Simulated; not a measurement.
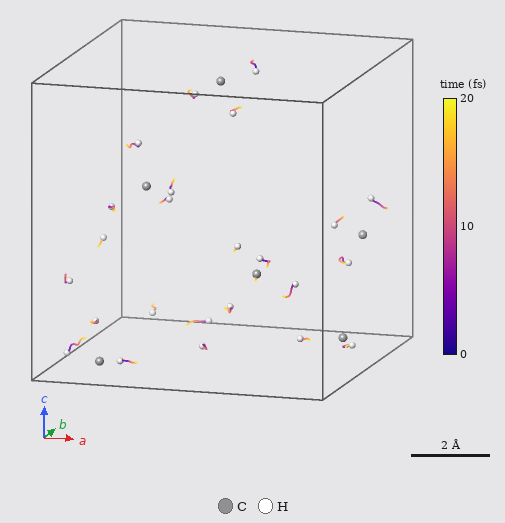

Molecular dynamics of a periodic cell with 6 CH4 at 0.325 g/cm³, 20 fs long. It starts from the last geometry of an earlier run, with fresh velocities. Lines trace each atom's path, coloured by time; spheres stand at the starting positions. Seen slightly off an axis in the simulation cell.

Method: DFT r2SCAN-D3(BJ), scalar-relativistic, plane waves, PAW. Settings: plane-wave cutoff 500 eV; k-point mesh 1 × 1 × 1; Fermi-Dirac smearing 0.02 eV; Langevin thermostat (NVT); set temperature 400 K; time step 0.5 fs; friction 0.01 per fs.

The input:
```yaml
crystal:
  lattice:
    - [7.891236, 0.0, 0.0]
    - [0.0, 7.891236, 0.0]
    - [0.0, 0.0, 7.891236]
  atoms:
    - { symbol: C, position: [0.53530777, 0.36982165, 0.96357713] }
    - { symbol: H, position: [0.60363254, 0.28668308, 0.87733396] }
    - { symbol: H, position: [0.43025117, 0.42598599, 0.90156365] }
    - { symbol: H, position: [0.62605344, 0.46749407, 0.98153991] }
    - { symbol: H, position: [0.48901573, 0.31608904, 1.08107343] }
    - { symbol: C, position: [0.74151185, 0.10364053, 0.38521916] }
    - { symbol: H, position: [0.71074456, 0.23865823, 0.40639378] }
    - { symbol: H, position: [0.70055592, 0.02507082, 0.49251796] }
    - { symbol: H, position: [0.8793219, 0.08742133, 0.36370111] }
    - { symbol: H, position: [0.65906857, 0.07549393, 0.27638329] }
    - { symbol: C, position: [0.23027592, 1.01031506, 0.07803007] }
    - { symbol: H, position: [0.10950172, 0.98829028, 0.02430286] }
    - { symbol: H, position: [0.21826371, 1.00740753, 0.21394832] }
    - { symbol: H, position: [0.26110072, 1.1393342, 0.05350746] }
    - { symbol: H, position: [0.3233256, 0.92191238, 0.02545329] }
    - { symbol: C, position: [0.94946897, 0.3890986, 0.12383791] }
    - { symbol: H, position: [1.0121023, 0.38359329, 0.25421538] }
    - { symbol: H, position: [0.81770554, 0.34026204, 0.12211061] }
    - { symbol: H, position: [1.02401164, 0.31627505, 0.0277094] }
    - { symbol: H, position: [0.93952801, 0.52362211, 0.06929711] }
    - { symbol: C, position: [0.32203211, 0.23440276, 0.62507916] }
    - { symbol: H, position: [0.22028918, 0.17533331, 0.5622947] }
    - { symbol: H, position: [0.28515957, 0.26430398, 0.76109756] }
    - { symbol: H, position: [0.3649761, 0.34987695, 0.55923412] }
    - { symbol: H, position: [0.43304973, 0.1498505, 0.63025809] }
    - { symbol: C, position: [0.91202123, 0.72866815, 0.39548292] }
    - { symbol: H, position: [0.84782177, 0.77899638, 0.28569634] }
    - { symbol: H, position: [0.85014775, 0.61376152, 0.44788005] }
    - { symbol: H, position: [0.91268328, 0.81937627, 0.49899542] }
    - { symbol: H, position: [1.03275816, 0.68990321, 0.33571573] }
basis:
  ecutwfc: 500.0
kpoints:
  mp_grid: { grid: [1, 1, 1] }
hamiltonian:
  xc: r2scan
  dispersion: d3bj
scf:
  occupations: { method: fermi_dirac, width: 0.02 }
  lower_state_search: "off"
md:
  timestep: 0.5
  n_steps: 40
  ensemble: nvt_langevin
  temperature: 400.0
  initial_velocities: maxwell_boltzmann
  seed: 862798
  friction: 0.01
```

Launched with:
```bash
dft run input.yaml --threads 1 --pin off --max-ram 3072MiB --backend cpu --events-out ev --progress --plain --runs-dir out
```

Question: How do the atoms move?

Answer: In the second half of the run the atoms are, in the root-mean-square, this far from where they began (common drift taken out): H 0.32 Å, C 0.10 Å. The heavy atoms stay within a fraction of a molecule's size of their starting places; so short a run doesn't tell a liquid from a solid. Over the second half the temperature averages 362 K (spread ±34 K). The potential energy still changes at the end, so equilibrium isn't shown. The potential energy in the second half lies on average 8.7 meV per atom above the first frame.

Limits of the set-up: the periodic images lie only 7.9 Å apart, so the values are limited by the cell's size.

The run took 20 min on 1 thread of Arm Neoverse V1, with other jobs on the host, peak memory 1.4 GiB.
